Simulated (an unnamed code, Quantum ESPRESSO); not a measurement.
# 1T-TaSSe, 1 layer: response to a perpendicular field, part 4 of 6

How does 1T-TaSSe, 1 layer respond to a gate-like field without added charge?

Quantum ESPRESSO 7.5; plane-wave DFT, PBE, GBRV ultrasoft pseudopotentials; geometry and cross-check by the unnamed code with PAW datasets.

So far. Step 6 (Self-consistent run: field 0.1 V/Å): The dipole goes from -0.0232 to 0.0065 e Å, 0.2963 e Å per V/Å. Step 7 (Electrostatic potential): The slope in the vacuum is 0.100 eV/Å for an applied 0.10 V/Å, as it should be.

## 8. SCF with pw.x: field 0.2 V/Å

Contents of f2.in:

```
&control
  prefix = 'f2'
  outdir = './out'
  pseudo_dir = './pseudo'
  calculation = 'scf'
  tprnfor = .true.
  tefield = .true.
  dipfield = .true.
/
&system
  ibrav = 0
  nat = 3
  ntyp = 3
  ecutwfc = 40
  ecutrho = 200
  occupations = 'smearing'
  smearing = 'fd'
  degauss = 0.004
  edir = 3
  emaxpos = 0.97
  eopreg = 0.04
  eamp = 0.00388938
/
&electrons
  conv_thr = 1e-09
  mixing_beta = 0.4
  electron_maxstep = 120
  mixing_mode = 'plain'
  startingpot = 'file'
/
ATOMIC_SPECIES
  Se  78.9710  se_pbe_v1.uspp.F.UPF
  Ta  180.9479  ta_pbe_v1.uspp.F.UPF
  S   32.0600  s_pbe_v1.4.uspp.F.UPF
CELL_PARAMETERS angstrom
  3.44261524062094 0.00000000000000 0.00000000000000
  -1.72130762031047 2.98139225383321 -0.00000000000000
  0.00000000000000 -0.00000000000000 20.62453841440000
ATOMIC_POSITIONS crystal
  Se  0.666666666667 0.333333333333 0.423085762222
  Ta  -0.000000000000 -0.000000000000 0.505136831914
  S   0.333333333333 0.666666666667 0.577144980564
K_POINTS automatic
  12 12 1 0 0 0
```

Command:

```sh
cp -r out/f0.save out/f2.save
OMP_NUM_THREADS=1 mpirun -n 4 pw.x -nk 4 -in f2.in > f2.out
```

The program printed:

```text
[banner, memory and clock lines left out]
Program PWSCF v.7.5 starts
[...]
number of electrons       =        25.00
     number of Kohn-Sham states=           17
     kinetic-energy cutoff     =      40.0000  Ry
     charge density cutoff     =     200.0000  Ry
[...]
number of k points=    74  Fermi-Dirac smearing, width (Ry)=  0.0040
[...]
Dense  grid:    68341 G-vectors     FFT dimensions: (  30,  30, 180)
[...]
The initial density is read from file :
[...]
negative rho (up, down):  9.713E-02 0.000E+00
[...]
Starting wfcs are   21 randomized atomic wfcs
[...]
negative rho (up, down):  9.712E-02 0.000E+00
[...]
estimated scf accuracy    <       0.03519540 Ry
[...]
negative rho (up, down):  9.711E-02 0.000E+00
[...]
estimated scf accuracy    <       0.37089950 Ry
[...]
negative rho (up, down):  9.711E-02 0.000E+00
[...]
estimated scf accuracy    <       0.00066568 Ry
[...]
negative rho (up, down):  9.712E-02 0.000E+00
[...]
estimated scf accuracy    <       0.00004279 Ry
[...]
negative rho (up, down):  9.712E-02 0.000E+00
[...]
estimated scf accuracy    <       0.00000238 Ry
[...]
negative rho (up, down):  9.713E-02 0.000E+00
[...]
estimated scf accuracy    <       0.00000061 Ry
[...]
negative rho (up, down):  9.713E-02 0.000E+00
[...]
estimated scf accuracy    <       0.00000007 Ry
[...]
negative rho (up, down):  9.713E-02 0.000E+00
[...]
estimated scf accuracy    <       0.00000002 Ry
[...]
negative rho (up, down):  9.713E-02 0.000E+00
[...]
estimated scf accuracy    <          3.8E-09 Ry
[...]
negative rho (up, down):  9.713E-02 0.000E+00
[...]
Computed dipole along edir(3) :
        Dipole                0.0680 Ry au,          0.1729 Debye
        Dipole field          0.0006 Ry au,
        E field amplitude [Ha a.u.]:  3.8894E-03
        Potential amp.        0.2463 Ry
        Total length         37.4157 bohr
[...]
the Fermi energy is    -0.3587 ev
!    total energy              =    -209.78127220 Ry
     estimated scf accuracy    <          2.5E-10 Ry
     smearing contrib. (-TS)   =      -0.00122105 Ry
     internal energy E=F+TS    =    -209.78005115 Ry
[...]
one-electron contribution =    -906.52759215 Ry
     hartree contribution      =     452.88872870 Ry
     xc contribution           =     -80.38507894 Ry
     ewald contribution        =     324.24437976 Ry
     electric field correction =      -0.00048852 Ry
     convergence has been achieved in  10 iterations
     negative rho (up, down):  9.713E-02 0.000E+00
[...]
Total force =     0.001672     Total SCF correction =     0.000091
[...]
```

Hardware: 4 MPI ranks of Arm Neoverse V1, shared host.

This step gave:

```
free energy             : -2854.2196 eV
energy at zero smearing : -2854.2113 eV
Fermi energy            : -0.3587 eV
dipole along the normal : 0.03600 e·Å
```

The dipole goes from -0.0232 to 0.0360 e Å, 0.2957 e Å per V/Å.

## 9. Electrostatic potential

Contents of f2.pot.in:

```
&inputpp
  prefix = 'f2'
  outdir = './out'
  filplot = 'f2.pot.dat'
  plot_num = 11
/
```

Command:

```sh
OMP_NUM_THREADS=1 mpirun -n 4 pp.x -in f2.pot.in > f2.pot.out
```

Numbers from this step:

```
slope of the potential above                                          : 0.2000 eV/Å
upper vacuum line continued to the top atoms, over the Fermi level    : 4.821 eV
slope of the potential below                                          : 0.2000 eV/Å
lower vacuum line continued to the bottom atoms, over the Fermi level : 4.820 eV
```

The slope in the vacuum is 0.200 eV/Å for an applied 0.20 V/Å, as it should be.

## 10. Band structure: field 0.2 V/Å

Contents of f2.bands.in:

```
&control
  prefix = 'f2.bands'
  outdir = './out'
  pseudo_dir = './pseudo'
  calculation = 'bands'
  tefield = .true.
  dipfield = .true.
/
&system
  ibrav = 0
  nat = 3
  ntyp = 3
  ecutwfc = 40
  ecutrho = 200
  occupations = 'smearing'
  smearing = 'fd'
  degauss = 0.004
  edir = 3
  emaxpos = 0.97
  eopreg = 0.04
  eamp = 0.00388938
  nbnd = 18
/
&electrons
  conv_thr = 1e-07
  mixing_beta = 0.4
  electron_maxstep = 120
  mixing_mode = 'local-TF'
/
ATOMIC_SPECIES
  Se  78.9710  se_pbe_v1.uspp.F.UPF
  Ta  180.9479  ta_pbe_v1.uspp.F.UPF
  S   32.0600  s_pbe_v1.4.uspp.F.UPF
CELL_PARAMETERS angstrom
  3.44261524062094 0.00000000000000 0.00000000000000
  -1.72130762031047 2.98139225383321 -0.00000000000000
  0.00000000000000 -0.00000000000000 20.62453841440000
ATOMIC_POSITIONS crystal
  Se  0.666666666667 0.333333333333 0.423085762222
  Ta  -0.000000000000 -0.000000000000 0.505136831914
  S   0.333333333333 0.666666666667 0.577144980564
K_POINTS crystal_b
4
  0.0000000000 0.0000000000 0.0000000000 14
  0.5000000000 0.0000000000 0.0000000000 14
  0.3333333333 0.3333333333 0.0000000000 14
  0.0000000000 0.0000000000 0.0000000000 1
```

Command:

```sh
cp -r out/f2.save out/f2.bands.save
cp out/f2.xml out/f2.bands.xml
OMP_NUM_THREADS=1 mpirun -n 4 pw.x -nk 4 -in f2.bands.in > f2.bands.out
```

The program printed:

```text
[banner, memory and clock lines left out]
Program PWSCF v.7.5 starts
[citation notice left out]

[...]
bravais-lattice index     =            0
     lattice parameter (alat)  =       6.5056  a.u.
     unit-cell volume          =    1428.5270 (a.u.)^3
     number of atoms/cell      =            3
     number of atomic types    =            3
     number of electrons       =        25.00
     number of Kohn-Sham states=           18
     kinetic-energy cutoff     =      40.0000  Ry
     charge density cutoff     =     200.0000  Ry
     Exchange-correlation=  SLA  PW   PBX  PBC
                           (   1   4   3   4   0   0   0)

[...]
PseudoPot. # 1 for Se read from file:
     ./pseudo/se_pbe_v1.uspp.F.UPF
     Pseudo is Ultrasoft + core correction, Zval =  6.0
     Generated by new atomic code, or converted to UPF format
     Using radial grid of  877 points,  6 beta functions with:
                l(1) =   0
                l(2) =   0
                l(3) =   1
                l(4) =   1
                l(5) =   2
                l(6) =   2
     Q(r) pseudized with  8 coefficients,  rinner =    1.300   1.300   1.300
                                                       1.300   1.300

     PseudoPot. # 2 for Ta read from file:
     ./pseudo/ta_pbe_v1.uspp.F.UPF
     Pseudo is Ultrasoft + core correction, Zval = 13.0
     Generated by new atomic code, or converted to UPF format
     Using radial grid of  921 points,  7 beta functions with:
                l(1) =   0
                l(2) =   0
                l(3) =   1
                l(4) =   1
                l(5) =   2
                l(6) =   2
                l(7) =   3
     Q(r) pseudized with  6 coefficients,  rinner =    1.300   1.300   1.300
                                                       1.300   1.300   1.300
                                                       1.300

     PseudoPot. # 3 for S  read from file:
     ./pseudo/s_pbe_v1.4.uspp.F.UPF
     Pseudo is Ultrasoft + core correction, Zval =  6.0
     Generated by new atomic code, or converted to UPF format
     Using radial grid of  907 points,  6 beta functions with:
                l(1) =   0
                l(2) =   0
                l(3) =   1
                l(4) =   1
                l(5) =   2
                l(6) =   2
     Q(r) pseudized with  8 coefficients,  rinner =    1.300   1.300   1.300
                                                       1.300   1.300

     atomic species   valence    mass     pseudopotential
     Se                6.00    78.97100     Se( 1.00)
     Ta               13.00   180.94790     Ta( 1.00)
     S                 6.00    32.06000     S ( 1.00)

     No symmetry found

[...]
number of k points=    43  Fermi-Dirac smearing, width (Ry)=  0.0040
[...]
Dense  grid:    68341 G-vectors     FFT dimensions: (  30,  30, 180)

     Smooth grid:    48751 G-vectors     FFT dimensions: (  27,  27, 160)

     The potential is recalculated from file :
     ./out/f2.bands.save/charge-density

     negative rho (up, down):  9.713E-02 0.000E+00

     Adding external electric field

     Computed dipole along edir(3) :
        Dipole                0.0680 Ry au,          0.1729 Debye
        Dipole field          0.0006 Ry au,

        E field amplitude [Ha a.u.]:  3.8894E-03
        Potential amp.        0.2463 Ry
        Total length         37.4157 bohr

     Starting wfcs are   21 randomized atomic wfcs

     Band Structure Calculation
     Davidson diagonalization with overlap

     ethr =  4.00E-10,  avg # of iterations = 53.3

     End of band structure calculation

          k = 0.0000 0.0000 0.0000 (  6211 PWs)   bands (ev):

   -69.3411 -35.7509 -35.7509 -35.7393 -15.0387 -13.7542  -6.4521  -3.9998
    -3.9998  -2.9851  -0.7729  -0.7729  -0.2682  -0.2682  -0.0381   2.9434
     3.5418   3.5418

          k = 0.0357 0.0206 0.0000 (  6177 PWs)   bands (ev):

   -69.3410 -35.7535 -35.7514 -35.7386 -15.0213 -13.7505  -6.4306  -4.0777
    -3.9915  -2.9189  -1.0214  -0.9108  -0.2051  -0.1270   0.0523   2.9669
     3.4437   3.5322

[...]
```

Band numbers count within the set of bands kept for display. Electronic bands along the path, in eV, zero at the Fermi level; # counts the bands kept:

```csv
point,#3,#4,#5,#6,#7,#8,#9,#10
Γ,-3.64,-2.63,-0.41,-0.41,0.09,0.09,0.32,3.30
M,-4.16,-3.70,-2.81,-1.74,-1.06,2.21,2.69,4.12
K,-5.00,-3.52,-3.49,-3.44,1.26,1.44,1.48,4.01
Γ,-3.64,-2.63,-0.41,-0.41,0.09,0.09,0.32,3.30
```

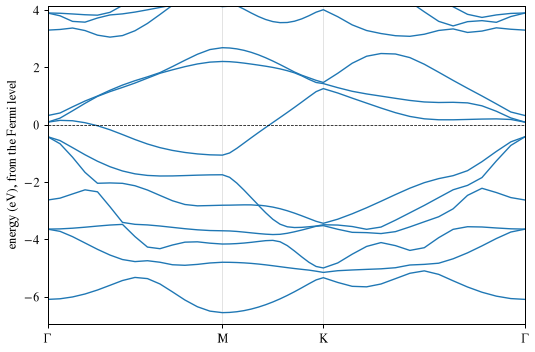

Electronic bands along the path.

Upper empty bands that drop with the field can be states of the vacuum, held by the sawtooth; they depend on the cell's width.

## 11. SCF with pw.x: field -0.2 V/Å

f3.in is the input of step 8 with these lines changed:

```diff
@@ -1,3 +1,3 @@
 &control
-  prefix = 'f2'
+  prefix = 'f3'
   outdir = './out'
@@ -21,3 +21,3 @@
   eopreg = 0.04
-  eamp = 0.00388938
+  eamp = -0.00388938
 /
```

Command:

```sh
cp -r out/f0.save out/f3.save
OMP_NUM_THREADS=1 mpirun -n 4 pw.x -nk 4 -in f3.in > f3.out
```

The program printed:

```text
[banner, memory and clock lines left out]
Program PWSCF v.7.5 starts
[...]
number of electrons       =        25.00
     number of Kohn-Sham states=           17
     kinetic-energy cutoff     =      40.0000  Ry
     charge density cutoff     =     200.0000  Ry
[...]
number of k points=    74  Fermi-Dirac smearing, width (Ry)=  0.0040
[...]
Dense  grid:    68341 G-vectors     FFT dimensions: (  30,  30, 180)
[...]
The initial density is read from file :
[...]
negative rho (up, down):  9.713E-02 0.000E+00
[...]
Starting wfcs are   21 randomized atomic wfcs
[...]
negative rho (up, down):  9.713E-02 0.000E+00
[...]
estimated scf accuracy    <       0.03572856 Ry
[...]
negative rho (up, down):  9.712E-02 0.000E+00
[...]
estimated scf accuracy    <       0.33734367 Ry
[...]
negative rho (up, down):  9.712E-02 0.000E+00
[...]
estimated scf accuracy    <       0.00039634 Ry
[...]
negative rho (up, down):  9.712E-02 0.000E+00
[...]
estimated scf accuracy    <       0.00001500 Ry
[...]
negative rho (up, down):  9.713E-02 0.000E+00
[...]
estimated scf accuracy    <       0.00000087 Ry
[...]
negative rho (up, down):  9.713E-02 0.000E+00
[...]
estimated scf accuracy    <       0.00000100 Ry
[...]
negative rho (up, down):  9.713E-02 0.000E+00
[...]
estimated scf accuracy    <       0.00000014 Ry
[...]
negative rho (up, down):  9.713E-02 0.000E+00
[...]
estimated scf accuracy    <          5.8E-09 Ry
[...]
negative rho (up, down):  9.713E-02 0.000E+00
[...]
estimated scf accuracy    <          4.9E-09 Ry
[...]
negative rho (up, down):  9.713E-02 0.000E+00
[...]
Computed dipole along edir(3) :
        Dipole               -0.1554 Ry au,         -0.3949 Debye
        Dipole field         -0.0014 Ry au,
        E field amplitude [Ha a.u.]: -3.8894E-03
        Potential amp.       -0.1888 Ry
        Total length         37.4157 bohr
[...]
the Fermi energy is    -0.4025 ev
!    total energy              =    -209.78195079 Ry
     estimated scf accuracy    <          7.0E-10 Ry
     smearing contrib. (-TS)   =      -0.00120061 Ry
     internal energy E=F+TS    =    -209.78075018 Ry
[...]
one-electron contribution =    -906.59770406 Ry
     hartree contribution      =     452.95939113 Ry
     xc contribution           =     -80.38582073 Ry
     ewald contribution        =     324.24437976 Ry
     electric field correction =      -0.00099628 Ry
     convergence has been achieved in  10 iterations
     negative rho (up, down):  9.713E-02 0.000E+00
[...]
Total force =     0.001162     Total SCF correction =     0.000178
[...]
```

Hardware: 4 MPI ranks.

This step gave:

| Quantity | Value |
| --- | --- |
| free energy | -2854.2288 eV |
| energy at zero smearing | -2854.2207 eV |
| Fermi energy | -0.4025 eV |
| dipole along the normal | -0.08222 e·Å |

The dipole goes from -0.0232 to -0.0822 e Å, 0.2953 e Å per V/Å.

## 12. Electrostatic potential

Contents of f3.pot.in:

```
&inputpp
  prefix = 'f3'
  outdir = './out'
  filplot = 'f3.pot.dat'
  plot_num = 11
/
```

Command:

```sh
OMP_NUM_THREADS=1 mpirun -n 4 pp.x -in f3.pot.in > f3.pot.out
```

This step gave:

| Quantity | Value |
| --- | --- |
| slope of the potential above | -0.2000 eV/Å |
| upper vacuum line continued to the top atoms, over the Fermi level | 5.201 eV |
| slope of the potential below | -0.2000 eV/Å |
| lower vacuum line continued to the bottom atoms, over the Fermi level | 4.387 eV |

The slope in the vacuum is -0.200 eV/Å for an applied -0.20 V/Å, as it should be.

Each curve counts from the Fermi level of its own run.

The runs together. Table of potential energy by z:

```
z (Å)  potential at 0 V/Å (eV)  potential at 0.1 V/Å (eV)  potential at 0.2 V/Å (eV)  potential at -0.2 V/Å (eV)
    0                     4.70                       4.32                       3.95                        5.46
    2                     4.60                       4.04                       3.48                        5.73
    4                     4.60                       4.24                       3.87                        5.33
    6                     4.59                       4.42                       4.26                        4.92
    8                   -0.983                     -1.000                      -1.02                      -0.948
   10                    -6.61                      -6.61                      -6.62                       -6.60
   12                    -10.9                      -10.9                      -10.9                       -11.0
   14                     4.95                       5.07                       5.19                        4.72
   16                     5.01                       5.32                       5.64                        4.38
   18                     5.01                       5.52                       6.04                        3.98
   20                     5.00                       5.66                       6.33                        3.66
```

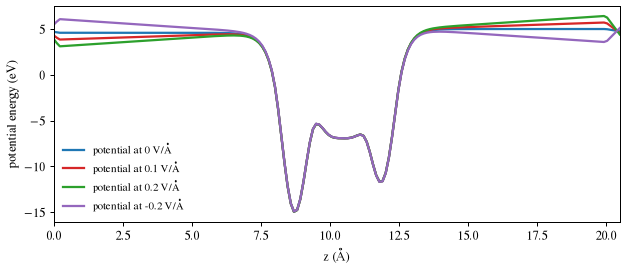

Potential energy, plotted against z.

## 13. Band structure: field -0.2 V/Å

f3.bands.in is the input of step 10 with these lines changed:

```diff
@@ -1,3 +1,3 @@
 &control
-  prefix = 'f2.bands'
+  prefix = 'f3.bands'
   outdir = './out'
@@ -20,3 +20,3 @@
   eopreg = 0.04
-  eamp = 0.00388938
+  eamp = -0.00388938
   nbnd = 18
```

Command:

```sh
cp -r out/f3.save out/f3.bands.save
cp out/f3.xml out/f3.bands.xml
OMP_NUM_THREADS=1 mpirun -n 4 pw.x -nk 4 -in f3.bands.in > f3.bands.out
```

The program printed:

```text
[banner, memory and clock lines left out]
Program PWSCF v.7.5 starts
[citation notice left out]

[...]
bravais-lattice index     =            0
     lattice parameter (alat)  =       6.5056  a.u.
     unit-cell volume          =    1428.5270 (a.u.)^3
     number of atoms/cell      =            3
     number of atomic types    =            3
     number of electrons       =        25.00
     number of Kohn-Sham states=           18
     kinetic-energy cutoff     =      40.0000  Ry
     charge density cutoff     =     200.0000  Ry
     Exchange-correlation=  SLA  PW   PBX  PBC
                           (   1   4   3   4   0   0   0)

[...]
PseudoPot. # 1 for Se read from file:
     ./pseudo/se_pbe_v1.uspp.F.UPF
     Pseudo is Ultrasoft + core correction, Zval =  6.0
     Generated by new atomic code, or converted to UPF format
     Using radial grid of  877 points,  6 beta functions with:
                l(1) =   0
                l(2) =   0
                l(3) =   1
                l(4) =   1
                l(5) =   2
                l(6) =   2
     Q(r) pseudized with  8 coefficients,  rinner =    1.300   1.300   1.300
                                                       1.300   1.300

     PseudoPot. # 2 for Ta read from file:
     ./pseudo/ta_pbe_v1.uspp.F.UPF
     Pseudo is Ultrasoft + core correction, Zval = 13.0
     Generated by new atomic code, or converted to UPF format
     Using radial grid of  921 points,  7 beta functions with:
                l(1) =   0
                l(2) =   0
                l(3) =   1
                l(4) =   1
                l(5) =   2
                l(6) =   2
                l(7) =   3
     Q(r) pseudized with  6 coefficients,  rinner =    1.300   1.300   1.300
                                                       1.300   1.300   1.300
                                                       1.300

     PseudoPot. # 3 for S  read from file:
     ./pseudo/s_pbe_v1.4.uspp.F.UPF
     Pseudo is Ultrasoft + core correction, Zval =  6.0
     Generated by new atomic code, or converted to UPF format
     Using radial grid of  907 points,  6 beta functions with:
                l(1) =   0
                l(2) =   0
                l(3) =   1
                l(4) =   1
                l(5) =   2
                l(6) =   2
     Q(r) pseudized with  8 coefficients,  rinner =    1.300   1.300   1.300
                                                       1.300   1.300

     atomic species   valence    mass     pseudopotential
     Se                6.00    78.97100     Se( 1.00)
     Ta               13.00   180.94790     Ta( 1.00)
     S                 6.00    32.06000     S ( 1.00)

     No symmetry found

[...]
number of k points=    43  Fermi-Dirac smearing, width (Ry)=  0.0040
[...]
Dense  grid:    68341 G-vectors     FFT dimensions: (  30,  30, 180)

     Smooth grid:    48751 G-vectors     FFT dimensions: (  27,  27, 160)

     The potential is recalculated from file :
     ./out/f3.bands.save/charge-density

     negative rho (up, down):  9.713E-02 0.000E+00

     Adding external electric field

     Computed dipole along edir(3) :
        Dipole               -0.1554 Ry au,         -0.3949 Debye
        Dipole field         -0.0014 Ry au,

        E field amplitude [Ha a.u.]: -3.8894E-03
        Potential amp.       -0.1888 Ry
        Total length         37.4157 bohr

     Starting wfcs are   21 randomized atomic wfcs

     Band Structure Calculation
     Davidson diagonalization with overlap

     ethr =  4.00E-10,  avg # of iterations = 55.2

     End of band structure calculation

          k = 0.0000 0.0000 0.0000 (  6211 PWs)   bands (ev):

   -69.3793 -35.7896 -35.7896 -35.7775 -15.0746 -13.8007  -6.4981  -4.0485
    -4.0485  -3.0092  -0.8085  -0.8085  -0.3083  -0.3083  -0.0932   3.3256
     3.5009   3.5009

          k = 0.0357 0.0206 0.0000 (  6177 PWs)   bands (ev):

   -69.3792 -35.7922 -35.7900 -35.7769 -15.0571 -13.7970  -6.4765  -4.1258
    -4.0403  -2.9438  -1.0574  -0.9468  -0.2475  -0.1666   0.0003   3.3458
     3.4084   3.4912

[...]
```

Band numbers count within the set of bands kept for display. Electronic bands along the path, in eV, zero at the Fermi level; # counts the bands kept:

```csv
point,#3,#4,#5,#6,#7,#8,#9,#10
Γ,-3.65,-2.61,-0.41,-0.41,0.09,0.09,0.31,3.73
M,-4.17,-3.71,-2.79,-1.73,-1.07,2.21,2.70,4.17
K,-4.97,-3.56,-3.44,-3.43,1.26,1.44,1.49,4.04
Γ,-3.65,-2.61,-0.41,-0.41,0.09,0.09,0.31,3.73
```

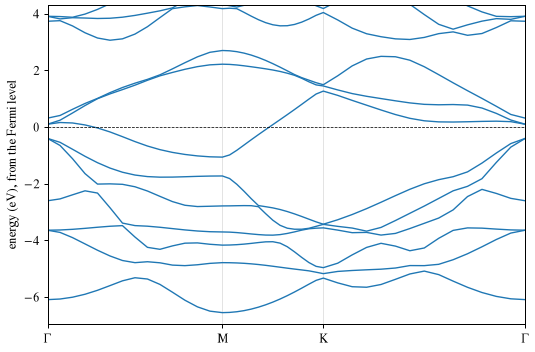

Electronic bands along the path.

Upper empty bands that drop with the field can be states of the vacuum, held by the sawtooth; they depend on the cell's width.

[end of part 4 of 6]

[Logs are printed without paths, hosts, clocks, repeated set-up lines and the standing remarks that a program may print on its own settings, such as how far it seeks lower states.]

[Hosts, paths, dates, database ids (printed as entryN), source tags and the programs' standing remarks are cut or masked in the printed files.]

[Maps of the electrostatic potential energy from the unnamed code leave out the sawtooth potential of an applied field or a dipole correction, so their vacuum need not be flat; planar profiles and work functions include it.]
